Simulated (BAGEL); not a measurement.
**C3H6O (acetone) at HF/STO-3G (DCG, density fitting with svp-jkfit)**

What is the energy difference between two shapes of C3H6O (acetone) at HF/STO-3G (DCG, density fitting with svp-jkfit)? 

Program for the calculation: BAGEL 1.2.2.

1 further run of the same task is left out (set aside as unsound or not needed).

## 1. Starting point

The species is C3H6O (10 atoms), meant as a singlet with charge 0. SMILES: `CC(C)=O`. The coordinates come from a PBE0-D4/def2-TZVP relaxation.

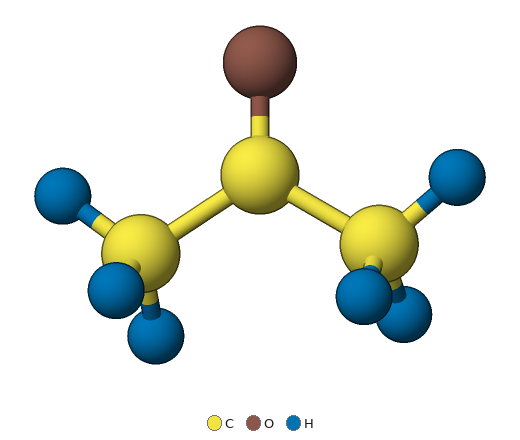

The structure, seen from a chosen angle (carbon yellow, oxygen brown, hydrogen blue).

## 2. The energy at HF/STO-3G (DCG, density fitting with svp-jkfit)

The input, hf.json:

```json
{ "bagel": [

{
  "title": "molecule",
  "basis": "sto-3g",
  "df_basis": "svp-jkfit",
  "finite_nucleus": "true",
  "geometry": [
    { "atom": "C", "xyz": [    -1.44280590,     1.59436193,    -1.14422917 ] },
    { "atom": "C", "xyz": [     0.94108361,     0.08825021,    -0.75702429 ] },
    { "atom": "C", "xyz": [     0.99229519,    -1.63688077,     1.50630069 ] },
    { "atom": "O", "xyz": [     2.71175699,     0.25473508,    -2.18093292 ] },
    { "atom": "H", "xyz": [    -3.09404858,     0.35243392,    -1.15518958 ] },
    { "atom": "H", "xyz": [    -1.69791892,     2.91169001,     0.42896783 ] },
    { "atom": "H", "xyz": [    -1.33754815,     2.64448274,    -2.90942234 ] },
    { "atom": "H", "xyz": [    -0.44200694,    -3.11067817,     1.29181678 ] },
    { "atom": "H", "xyz": [     2.84725035,    -2.50502095,     1.69281666 ] },
    { "atom": "H", "xyz": [     0.52175338,    -0.59337400,     3.22651839 ] }
  ]
},

{
  "title": "hf"
},

{
  "title": "dhf",
  "gaunt": "true",
  "breit": "false",
  "pop": "true"
}

]}
```

Started as:

```sh
$ BAGEL_NUM_THREADS=1 BAGEL hf.json > hf.out
```

Output:

```text
* using 1 threads per process

  ===============================================================
  ===============================================================

  *** Geometry ***

  { "atom" : "C", "xyz" : [     -1.442806,      1.594362,     -1.144229 ] },
  { "atom" : "C", "xyz" : [      0.941084,      0.088250,     -0.757024 ] },
  { "atom" : "C", "xyz" : [      0.992295,     -1.636881,      1.506301 ] },
  { "atom" : "O", "xyz" : [      2.711757,      0.254735,     -2.180933 ] },
  { "atom" : "H", "xyz" : [     -3.094049,      0.352434,     -1.155190 ] },
  { "atom" : "H", "xyz" : [     -1.697919,      2.911690,      0.428968 ] },
  { "atom" : "H", "xyz" : [     -1.337548,      2.644483,     -2.909422 ] },
  { "atom" : "H", "xyz" : [     -0.442007,     -3.110678,      1.291817 ] },
  { "atom" : "H", "xyz" : [      2.847250,     -2.505021,      1.692817 ] },
  { "atom" : "H", "xyz" : [      0.521753,     -0.593374,      3.226518 ] },

  Number of auxiliary basis functions:      410

  Since a DF basis is specified, we compute 2- and 3-index integrals:
    o Being stored without compression. Storage requirement is 0.002 GB

  Number of basis functions:       26
  Number of electrons      :       32

    * METHOD: MOLECULE                             0.12

  *** RHF ***

  === Nuclear Repulsion ===
   119.9187136715

      * DIIS with orbital gradients will be used.

  === RHF iteration (sto-3g) ===
      0       -189.38571340          0.02622281           0.01
      1       -189.47597883          0.01886238           0.01
      2       -189.53165695          0.00187608           0.01
      3       -189.53341187          0.00054680           0.01
      4       -189.53357181          0.00014146           0.01
      5       -189.53358053          0.00002368           0.01
      6       -189.53358075          0.00000364           0.01
      7       -189.53358075          0.00000125           0.01
      8       -189.53358075          0.00000025           0.01
      9       -189.53358075          0.00000015           0.01
     10       -189.53358075          0.00000009           0.01
     11       -189.53358075          0.00000002           0.01
     12       -189.53358075          0.00000000           0.01
    * SCF iteration converged.

    * Permanent dipole moment:
           (    0.584532,     0.054857,    -0.470145) a.u.

    * METHOD: HF                                   0.22

  *** Geometry (Relativistic) ***

  *** Dirac HF ***

  === Nuclear Repulsion ===
   119.9187136715

      * DIIS with orbital gradients will be used.

  === Dirac RHF iteration (sto-3g, RKB) ===
imaginary part of energy is nonzero!! Perhaps Fock is not Hermite for some reasons -2.231515577e-12
      0       -189.59753681          0.00007390           2.14
      1       -189.59753603          0.00000295           2.10
imaginary part of energy is nonzero!! Perhaps Fock is not Hermite for some reasons -2.177431954e-12
      2       -189.59753616          0.00000189           2.05
      3       -189.59753625          0.00000114           2.09
imaginary part of energy is nonzero!! Perhaps Fock is not Hermite for some reasons -1.244441833e-12
      4       -189.59753628          0.00000056           2.12
imaginary part of energy is nonzero!! Perhaps Fock is not Hermite for some reasons -4.911149612e-12
      5       -189.59753629          0.00000023           2.14
imaginary part of energy is nonzero!! Perhaps Fock is not Hermite for some reasons 3.123101821e-12
      6       -189.59753629          0.00000010           2.09
imaginary part of energy is nonzero!! Perhaps Fock is not Hermite for some reasons 2.840197804e-12
      7       -189.59753629          0.00000003           2.01
      8       -189.59753629          0.00000001           2.13
imaginary part of energy is nonzero!! Perhaps Fock is not Hermite for some reasons -3.171394028e-12
      9       -189.59753629          0.00000000           2.14
    * SCF iteration converged.

    * Permanent dipole moment: Dirac Hartree-Fock
           (    0.584661,     0.054869,    -0.470248) a.u.
    * Printing out population analysis to dhf.log

    * METHOD: DHF                                 23.57

  ===============================================================
```

dhf.log:

```text
spatial MO 1 c_0:s      0.00000049
spatial MO 1 c_0:p      0.00000122
spatial MO 1 c_1:s     -0.00031115
spatial MO 1 c_1:p     -0.00045079
spatial MO 1 c_2:s      0.00000049
spatial MO 1 c_2:p      0.00000121
spatial MO 1 o_0:s      1.00075085
spatial MO 1 o_0:p      0.00000829
spatial MO 1 h_0:s      0.00000000
spatial MO 1 h_1:s      0.00000001
spatial MO 1 h_2:s     -0.00000032
spatial MO 1 h_3:s      0.00000001
spatial MO 1 h_4:s     -0.00000032
spatial MO 1 h_5:s      0.00000000

spatial MO 1 Positive energy basis functions: 0.99923817
spatial MO 1 Negative energy basis functions: 0.00076183

spatial MO 2 c_0:s     -0.00017702
spatial MO 2 c_0:p     -0.00022545
spatial MO 2 c_1:s      1.00117211
spatial MO 2 c_1:p      0.00000049
spatial MO 2 c_2:s     -0.00017701
spatial MO 2 c_2:p     -0.00022544
spatial MO 2 o_0:s     -0.00025132
spatial MO 2 o_0:p     -0.00011222
spatial MO 2 h_0:s     -0.00000071
spatial MO 2 h_1:s     -0.00000101
spatial MO 2 h_2:s     -0.00000035
spatial MO 2 h_3:s     -0.00000101
spatial MO 2 h_4:s     -0.00000035
spatial MO 2 h_5:s     -0.00000071

spatial MO 2 Positive energy basis functions: 0.99958368
spatial MO 2 Negative energy basis functions: 0.00041632

spatial MO 3 c_0:s      0.49698789
spatial MO 3 c_0:p     -0.00000031
spatial MO 3 c_1:s     -0.00000001
spatial MO 3 c_1:p     -0.00034949
spatial MO 3 c_2:s      0.50478993
spatial MO 3 c_2:p     -0.00000031
spatial MO 3 o_0:s      0.00000000
spatial MO 3 o_0:p      0.00000013
spatial MO 3 h_0:s     -0.00023422
spatial MO 3 h_1:s     -0.00023685
spatial MO 3 h_2:s     -0.00023720
spatial MO 3 h_3:s     -0.00024058
spatial MO 3 h_4:s     -0.00024103
spatial MO 3 h_5:s     -0.00023795

spatial MO 3 Positive energy basis functions: 0.99958424
spatial MO 3 Negative energy basis functions: 0.00041576

[... 339 lines left out ...]
spatial MO 22 Positive energy basis functions: 0.99992614
spatial MO 22 Negative energy basis functions: 0.00007386

spatial MO 23 c_0:s      0.00006135
spatial MO 23 c_0:p      0.24478475
spatial MO 23 c_1:s      0.00000119
spatial MO 23 c_1:p      0.06284577
spatial MO 23 c_2:s      0.00011558
spatial MO 23 c_2:p      0.24461988
spatial MO 23 o_0:s      0.00000005
spatial MO 23 o_0:p      0.01368954
spatial MO 23 h_0:s      0.09322758
spatial MO 23 h_1:s      0.11639252
spatial MO 23 h_2:s      0.00731337
spatial MO 23 h_3:s      0.11475822
spatial MO 23 h_4:s      0.00759618
spatial MO 23 h_5:s      0.09459403

spatial MO 23 Positive energy basis functions: 0.99993950
spatial MO 23 Negative energy basis functions: 0.00006050

spatial MO 24 c_0:s      0.11241421
spatial MO 24 c_0:p      0.10740362
spatial MO 24 c_1:s      0.00000006
spatial MO 24 c_1:p      0.00493016
spatial MO 24 c_2:s      0.11243773
spatial MO 24 c_2:p      0.10737775
spatial MO 24 o_0:s      0.00000001
spatial MO 24 o_0:p      0.00002006
spatial MO 24 h_0:s      0.12436007
spatial MO 24 h_1:s      0.12740170
spatial MO 24 h_2:s      0.02594468
spatial MO 24 h_3:s      0.12773872
spatial MO 24 h_4:s      0.02599637
spatial MO 24 h_5:s      0.12397486

spatial MO 24 Positive energy basis functions: 0.99993389
spatial MO 24 Negative energy basis functions: 0.00006611

spatial MO 25 c_0:s      0.08028295
spatial MO 25 c_0:p      0.13782884
spatial MO 25 c_1:s      0.00000000
spatial MO 25 c_1:p      0.35720954
spatial MO 25 c_2:s      0.08030065
spatial MO 25 c_2:p      0.13776182
spatial MO 25 o_0:s      0.00000000
spatial MO 25 o_0:p      0.02995864
spatial MO 25 h_0:s      0.00094636
spatial MO 25 h_1:s      0.00006775
spatial MO 25 h_2:s      0.08730324
spatial MO 25 h_3:s      0.00006023
spatial MO 25 h_4:s      0.08736307
spatial MO 25 h_5:s      0.00091692

spatial MO 25 Positive energy basis functions: 0.99991939
spatial MO 25 Negative energy basis functions: 0.00008061

spatial MO 26 c_0:s      0.00410615
spatial MO 26 c_0:p      0.04666598
spatial MO 26 c_1:s      0.07524847
spatial MO 26 c_1:p      0.46313774
spatial MO 26 c_2:s      0.00410464
spatial MO 26 c_2:p      0.04668310
spatial MO 26 o_0:s      0.05829236
spatial MO 26 o_0:p      0.25678581
spatial MO 26 h_0:s      0.00698029
spatial MO 26 h_1:s      0.00406265
spatial MO 26 h_2:s      0.01144167
spatial MO 26 h_3:s      0.00408547
spatial MO 26 h_4:s      0.01145581
spatial MO 26 h_5:s      0.00694986

spatial MO 26 Positive energy basis functions: 0.99989226
spatial MO 26 Negative energy basis functions: 0.00010774
```

Wall time 24 s (1 thread of Arm Neoverse V2, shared host); peak memory 0.31 GiB.

## 3. The distorted shape, same level

The input, input.json:

```json
{ "bagel" : [

{
  "title" : "molecule",
  "basis" : "sto-3g",
  "df_basis" : "svp-jkfit",
  "finite_nucleus" : "true",
  "geometry" : [
    { "atom" : "C", "xyz" : [    -1.40127350,     1.71049883,    -1.25326448 ] },
    { "atom" : "C", "xyz" : [     1.01163465,    -0.14247590,    -0.81145029 ] },
    { "atom" : "C", "xyz" : [     1.05242816,    -1.71899315,     1.67015507 ] },
    { "atom" : "O", "xyz" : [     2.79722552,     0.07013907,    -2.18272249 ] },
    { "atom" : "H", "xyz" : [    -3.04282756,     0.29990332,    -0.98104376 ] },
    { "atom" : "H", "xyz" : [    -1.64507840,     2.87572852,     0.55143531 ] },
    { "atom" : "H", "xyz" : [    -1.44658157,     2.57349707,    -3.13645026 ] },
    { "atom" : "H", "xyz" : [    -0.50949851,    -3.49575900,     1.47450038 ] },
    { "atom" : "H", "xyz" : [     2.85568231,    -2.14746776,     1.61863546 ] },
    { "atom" : "H", "xyz" : [     0.41790159,    -0.48558214,     2.92232539 ] }
  ]
},

{
  "title" : "hf"
},

{
  "title" : "dhf",
  "gaunt" : "true",
  "breit" : "false",
  "pop" : "true"
}

]}
```

Started as:

```sh
$ BAGEL_NUM_THREADS=1 BAGEL input.json > input.out
```

Output:

```text
* using 1 threads per process

  ===============================================================
  ===============================================================

  *** Geometry ***

  { "atom" : "C", "xyz" : [     -1.401274,      1.710499,     -1.253264 ] },
  { "atom" : "C", "xyz" : [      1.011635,     -0.142476,     -0.811450 ] },
  { "atom" : "C", "xyz" : [      1.052428,     -1.718993,      1.670155 ] },
  { "atom" : "O", "xyz" : [      2.797226,      0.070139,     -2.182722 ] },
  { "atom" : "H", "xyz" : [     -3.042828,      0.299903,     -0.981044 ] },
  { "atom" : "H", "xyz" : [     -1.645078,      2.875729,      0.551435 ] },
  { "atom" : "H", "xyz" : [     -1.446582,      2.573497,     -3.136450 ] },
  { "atom" : "H", "xyz" : [     -0.509499,     -3.495759,      1.474500 ] },
  { "atom" : "H", "xyz" : [      2.855682,     -2.147468,      1.618635 ] },
  { "atom" : "H", "xyz" : [      0.417902,     -0.485582,      2.922325 ] },

  Number of auxiliary basis functions:      410

  Since a DF basis is specified, we compute 2- and 3-index integrals:
    o Being stored without compression. Storage requirement is 0.002 GB

  Number of basis functions:       26
  Number of electrons      :       32

    * METHOD: MOLECULE                             0.12

  *** RHF ***

  === Nuclear Repulsion ===
   117.5884653739

      * DIIS with orbital gradients will be used.

  === RHF iteration (sto-3g) ===
      0       -189.32171236          0.02550157           0.01
      1       -189.40569411          0.01830893           0.01
      2       -189.45700947          0.00198871           0.01
      3       -189.45891827          0.00056578           0.01
      4       -189.45908629          0.00014081           0.01
      5       -189.45909463          0.00003051           0.01
      6       -189.45909500          0.00000832           0.01
      7       -189.45909503          0.00000382           0.01
      8       -189.45909504          0.00000195           0.01
      9       -189.45909504          0.00000115           0.01
     10       -189.45909504          0.00000039           0.01
     11       -189.45909504          0.00000012           0.01
     12       -189.45909504          0.00000004           0.01
     13       -189.45909504          0.00000001           0.01
     14       -189.45909504          0.00000000           0.01
    * SCF iteration converged.

    * Permanent dipole moment:
           (    0.550418,     0.091316,    -0.476516) a.u.

    * METHOD: HF                                   0.24

  *** Geometry (Relativistic) ***

  *** Dirac HF ***

  === Nuclear Repulsion ===
   117.5884653739

      * DIIS with orbital gradients will be used.

  === Dirac RHF iteration (sto-3g, RKB) ===
      0       -189.52308542          0.00007390           2.02
imaginary part of energy is nonzero!! Perhaps Fock is not Hermite for some reasons 1.090508868e-12
      1       -189.52308462          0.00000295           2.04
      2       -189.52308475          0.00000185           2.07
imaginary part of energy is nonzero!! Perhaps Fock is not Hermite for some reasons -1.20494592e-12
      3       -189.52308483          0.00000115           2.08
      4       -189.52308486          0.00000054           2.09
      5       -189.52308487          0.00000021           2.04
imaginary part of energy is nonzero!! Perhaps Fock is not Hermite for some reasons 5.823107621e-12
      6       -189.52308487          0.00000010           2.07
imaginary part of energy is nonzero!! Perhaps Fock is not Hermite for some reasons 5.582835951e-12
      7       -189.52308487          0.00000004           2.05
      8       -189.52308487          0.00000001           2.08
imaginary part of energy is nonzero!! Perhaps Fock is not Hermite for some reasons -5.081115324e-12
      9       -189.52308487          0.00000000           2.07
    * SCF iteration converged.

    * Permanent dipole moment: Dirac Hartree-Fock
           (    0.550469,     0.091257,    -0.476818) a.u.
    * Printing out population analysis to dhf.log

    * METHOD: DHF                                 23.15

  ===============================================================
```

dhf.log:

```text
spatial MO 1 c_0:s      0.00000042
spatial MO 1 c_0:p      0.00000088
spatial MO 1 c_1:s     -0.00032295
spatial MO 1 c_1:p     -0.00046616
spatial MO 1 c_2:s      0.00000042
spatial MO 1 c_2:p      0.00000102
spatial MO 1 o_0:s      1.00077861
spatial MO 1 o_0:p      0.00000857
spatial MO 1 h_0:s     -0.00000001
spatial MO 1 h_1:s      0.00000000
spatial MO 1 h_2:s     -0.00000015
spatial MO 1 h_3:s      0.00000000
spatial MO 1 h_4:s     -0.00000066
spatial MO 1 h_5:s      0.00000000

spatial MO 1 Positive energy basis functions: 0.99923820
spatial MO 1 Negative energy basis functions: 0.00076180

spatial MO 2 c_0:s     -0.00009817
spatial MO 2 c_0:p     -0.00015095
spatial MO 2 c_1:s      1.00095011
spatial MO 2 c_1:p      0.00000177
spatial MO 2 c_2:s     -0.00012885
spatial MO 2 c_2:p     -0.00019027
spatial MO 2 o_0:s     -0.00026260
spatial MO 2 o_0:p     -0.00011206
spatial MO 2 h_0:s     -0.00000120
spatial MO 2 h_1:s     -0.00000048
spatial MO 2 h_2:s     -0.00000002
spatial MO 2 h_3:s     -0.00000059
spatial MO 2 h_4:s     -0.00000471
spatial MO 2 h_5:s     -0.00000197

spatial MO 2 Positive energy basis functions: 0.99958353
spatial MO 2 Negative energy basis functions: 0.00041647

spatial MO 3 c_0:s      0.00000099
spatial MO 3 c_0:p      0.00000013
spatial MO 3 c_1:s     -0.00015824
spatial MO 3 c_1:p     -0.00021295
spatial MO 3 c_2:s      1.00203264
spatial MO 3 c_2:p      0.00000124
spatial MO 3 o_0:s      0.00000008
spatial MO 3 o_0:p      0.00000014
spatial MO 3 h_0:s     -0.00000005
spatial MO 3 h_1:s      0.00000007
spatial MO 3 h_2:s      0.00000000
spatial MO 3 h_3:s     -0.00025487
spatial MO 3 h_4:s     -0.00071017
spatial MO 3 h_5:s     -0.00069900

spatial MO 3 Positive energy basis functions: 0.99958420
spatial MO 3 Negative energy basis functions: 0.00041580

[... 339 lines left out ...]
spatial MO 22 Positive energy basis functions: 0.99992848
spatial MO 22 Negative energy basis functions: 0.00007152

spatial MO 23 c_0:s      0.00004375
spatial MO 23 c_0:p      0.42965384
spatial MO 23 c_1:s      0.02922534
spatial MO 23 c_1:p      0.01977290
spatial MO 23 c_2:s      0.00588716
spatial MO 23 c_2:p      0.01705748
spatial MO 23 o_0:s      0.00435209
spatial MO 23 o_0:p      0.03169957
spatial MO 23 h_0:s      0.01942916
spatial MO 23 h_1:s      0.14468016
spatial MO 23 h_2:s      0.26753784
spatial MO 23 h_3:s      0.00122529
spatial MO 23 h_4:s      0.02939917
spatial MO 23 h_5:s      0.00003626

spatial MO 23 Positive energy basis functions: 0.99993775
spatial MO 23 Negative energy basis functions: 0.00006225

spatial MO 24 c_0:s      0.00305988
spatial MO 24 c_0:p      0.00355875
spatial MO 24 c_1:s      0.03432319
spatial MO 24 c_1:p      0.02787629
spatial MO 24 c_2:s      0.18662970
spatial MO 24 c_2:p      0.22492621
spatial MO 24 o_0:s      0.00350422
spatial MO 24 o_0:p      0.02320754
spatial MO 24 h_0:s      0.00236109
spatial MO 24 h_1:s      0.00668276
spatial MO 24 h_2:s      0.00049913
spatial MO 24 h_3:s      0.00015582
spatial MO 24 h_4:s      0.01800574
spatial MO 24 h_5:s      0.46520967

spatial MO 24 Positive energy basis functions: 0.99992731
spatial MO 24 Negative energy basis functions: 0.00007269

spatial MO 25 c_0:s      0.00476553
spatial MO 25 c_0:p      0.03120710
spatial MO 25 c_1:s      0.00045947
spatial MO 25 c_1:p      0.09342869
spatial MO 25 c_2:s      0.08845469
spatial MO 25 c_2:p      0.32651265
spatial MO 25 o_0:s      0.00067470
spatial MO 25 o_0:p      0.01329454
spatial MO 25 h_0:s      0.00001580
spatial MO 25 h_1:s      0.00455092
spatial MO 25 h_2:s      0.01724998
spatial MO 25 h_3:s      0.00056588
spatial MO 25 h_4:s      0.39572056
spatial MO 25 h_5:s      0.02309950

spatial MO 25 Positive energy basis functions: 0.99992896
spatial MO 25 Negative energy basis functions: 0.00007104

spatial MO 26 c_0:s      0.00010957
spatial MO 26 c_0:p      0.03542844
spatial MO 26 c_1:s      0.09000429
spatial MO 26 c_1:p      0.44612885
spatial MO 26 c_2:s      0.00760492
spatial MO 26 c_2:p      0.05186745
spatial MO 26 o_0:s      0.05939868
spatial MO 26 o_0:p      0.25848237
spatial MO 26 h_0:s      0.00279845
spatial MO 26 h_1:s      0.00255209
spatial MO 26 h_2:s      0.01224213
spatial MO 26 h_3:s      0.00159204
spatial MO 26 h_4:s      0.00960709
spatial MO 26 h_5:s      0.02218363

spatial MO 26 Positive energy basis functions: 0.99989223
spatial MO 26 Negative energy basis functions: 0.00010777
```

Wall time 24 s (1 thread of Arm Neoverse V2, shared host); peak memory 0.3 GiB.

## 4. Summary of results

Level: HF/STO-3G (DCG, density fitting with svp-jkfit).

| quantity | value |
| --- | --- |
| first shape: total energy | -189.59754 Eh |
| first shape: dipole moment | 1.91 D |
| distorted shape: total energy | -189.52308 Eh |
| distorted shape: dipole moment | 1.87 D |
| energy change with the atoms displaced | 2.026 eV |

With the atoms displaced the energy rises by 2.03 eV (47 kcal/mol). The first shape isn't relaxed at this level, so the change isn't measured from a minimum. The minimal basis adds a large error of its own.
